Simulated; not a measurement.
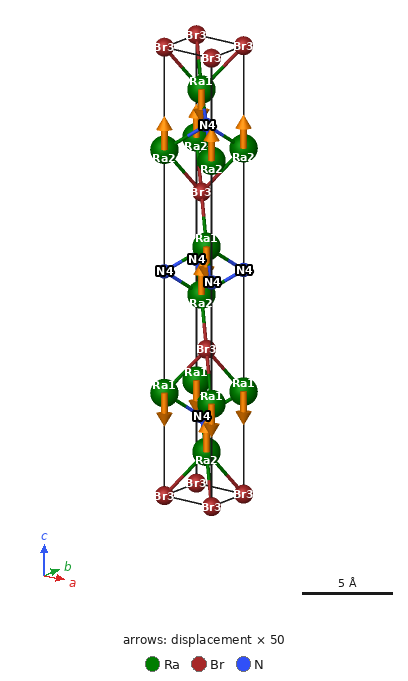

A relaxation of solid Ra$_{2}$BrN (built on the Ba2BrN-type type) (coarse preliminary run). The starting structure is drawn; orange arrows show the displacements, 50 times their true length.

Style: ball-and-stick. Shown: the conventional cell (3 times the calculation's cell), slightly off an axis. Lengths and directions refer to the drawn axes.

Method: DFT PBE, scalar-relativistic, plane waves, PAW. Set-up: plane-wave cutoff 600 eV; k-point mesh 6 × 6 × 6; occupations gaussian; smearing width 0.05 eV; no spin polarisation; cell relaxed at fixed volume; force threshold 0.04 eV/Å; at most 40 steps.

**Which element moves most?**

Radium: up to 0.038 Å, against 0.000 Å for nitrogen.

**What did the optimiser do to the structure, and how much energy did it gain?**

Over 1 accepted move (3 points after the start) the energy falls by 10.7 meV per cell of the calculation. Largest force component: 0.29 eV/Å at the start, 0.0047 eV/Å at the end. The pressure goes from −3.14 to −2.93 GPa. The line search rejected the trial step at point 1 of the run. At 1 point the geometry stayed and the basis and grid were re-selected for the new cell (energy shift of less than 0.05 meV per cell of the calculation at most each time). The largest moves relative to the cell, 0.038 Å, are those of Ra1 and Ra2. Ra1 goes along −c. N and Br stay in place. The drawn cell changes at constant volume: a = b 4.462 → 4.466 Å (+0.1 %), c 25.497 → 25.451 Å (−0.2 %). Among the contacts that change: Ra1–Br3 3.709 → 3.735 Å, Ra1–N4 3.022 → 3.003 Å. The space group stays R-3m (No. 166).

Run time: the PBE fixed-volume relaxation behind this (4 atoms in its input) took 1.8 min on 2 threads (processor not recorded). The program was a development build.
